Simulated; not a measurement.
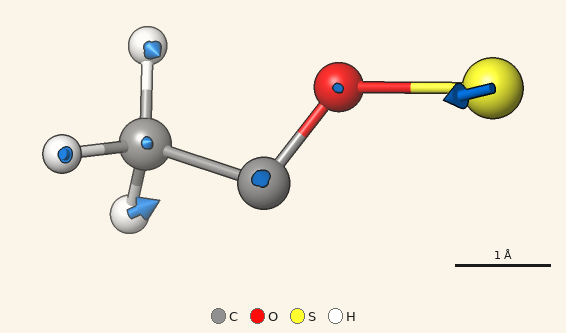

This is a relaxation of C₂H₃OS (charge −1). The starting structure is drawn; blue arrows show the displacements, 10 times their true length. The two geometries are superimposed by the best rigid fit.

A ball-and-stick model, seen at a tilt.



These are results of RKS PBE0-D4/def2-TZVPD, not measurements.

Input file:
```yaml
crystal:
  periodic: [false, false, false]
  atoms:
    - {symbol: C, position_ang: [-0.136017, 0.657902, 0.007764]}
    - {symbol: C, position_ang: [0.474043, -0.742576, 0.007784]}
    - {symbol: O, position_ang: [1.716922, -0.609375, 0.300523]}
    - {symbol: S, position_ang: [2.859064, -2.020591, 0.436824]}
    - {symbol: H, position_ang: [-0.953534, 0.674834, 0.761299]}
    - {symbol: H, position_ang: [0.583256, 1.488930, 0.215194]}
    - {symbol: H, position_ang: [-0.633025, 0.822372, -0.972589]}
basis:
  gaussian: {orbitals: def2-TZVPD}
total_charge: -1
hamiltonian: {xc: pbe0, dispersion: d4}
relax: {f_tol: 0.005, max_steps: 200}
```

Run as
```bash
dft run in.yaml --threads 2 --pin off --events-out ev --progress --plain --max-ram 4352MiB
```

**Which element moves most?**

Sulfur: up to 0.067 Å, against 0.039 Å for hydrogen.

**What happened in the run?**

The largest move after the best rigid fit is that of S4, 0.067 Å. Largest moves by element: S 0.067 Å, H 0.039 Å, C 0.024 Å, O 0.008 Å. Near-neighbour distances that change, for instance: O3–S4 1.821 → 1.761 Å, C1–H6 1.118 → 1.101 Å, C1–H5 1.112 → 1.096 Å, C2–O3 1.284 → 1.272 Å. The energy falls by 4.36 kJ/mol in 7 geometry steps. Largest force component: 0.78 eV/Å at the start, 0.0025 eV/Å at the end.

Timing: a run of the PBE0-D4/def2-TZVPD calculation behind this (7 atoms in its input) took 37 s (wall time) on 2 threads of Intel Xeon Platinum 8259CL. The host was shared with other jobs. The program was a development build.
